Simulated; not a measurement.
For Se³⁺ in [Ar] 3d10 4s2 4p1, the spin moment of the 4p shell is fixed at a series of values. The calculation used the in-house radial solver at this level: scalar-relativistic Kohn-Sham, PBE, spin-polarised, spherical densities, finite nucleus. Wanted, and plotted below: the energy and the exchange splitting.

The energy falls with the moment, to −0.337 eV at M = 1 μB, the largest moment run; with one electron or hole in the shell the exact energy would hardly depend on M, so most of the fall is the functional's fractional-spin error. A fit E = −I M²/4 gives an exchange integral I of about 1.3 eV, and the exchange splitting grows nearly in proportion to M, to 1.35 eV (1.4 eV per μB).

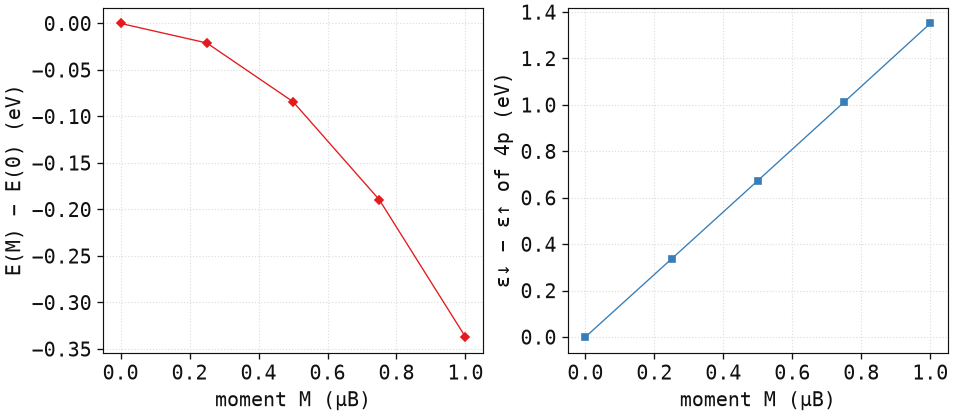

Cost: 5 timed runs behind this took 0.16 to 0.18 s of wall time each (median 0.17 s), on one thread (processor not recorded).
